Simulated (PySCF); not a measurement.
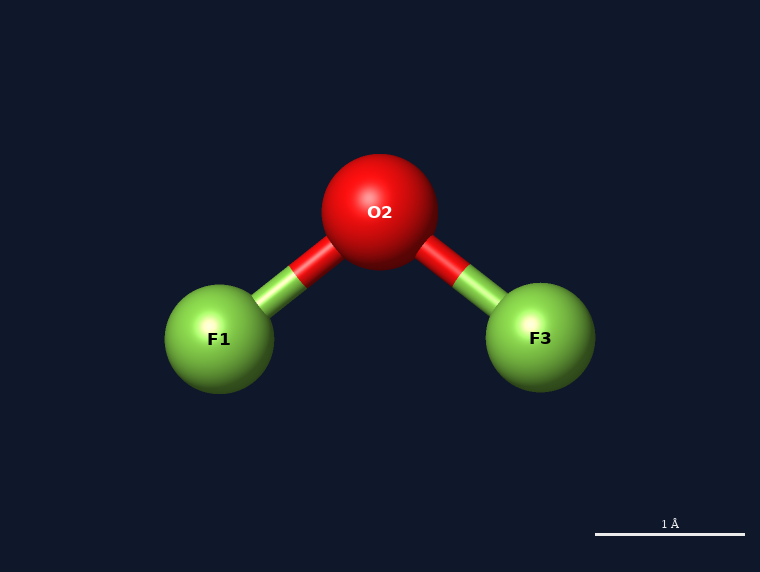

Atoms carry their numbers in the input. The computed structure is the end point of a PBE0-D3(BJ)/def2-SVP optimisation. No frequency run is at hand to confirm it as a minimum.

Which atoms are bonded, and how long are the bonds?

| bond | length (Å) | order |
| --- | --- | --- |
| F1–O2 | 1.379 | single |
| O2–F3 | 1.380 | single |

Cost: the PBE0-D3(BJ)/def2-SVP geometry optimisation behind this (3 atoms in its input) took 3 s of wall time on one thread of Arm Neoverse N1, with a peak memory of 0.24 GiB. The host was shared, so the time is rough.
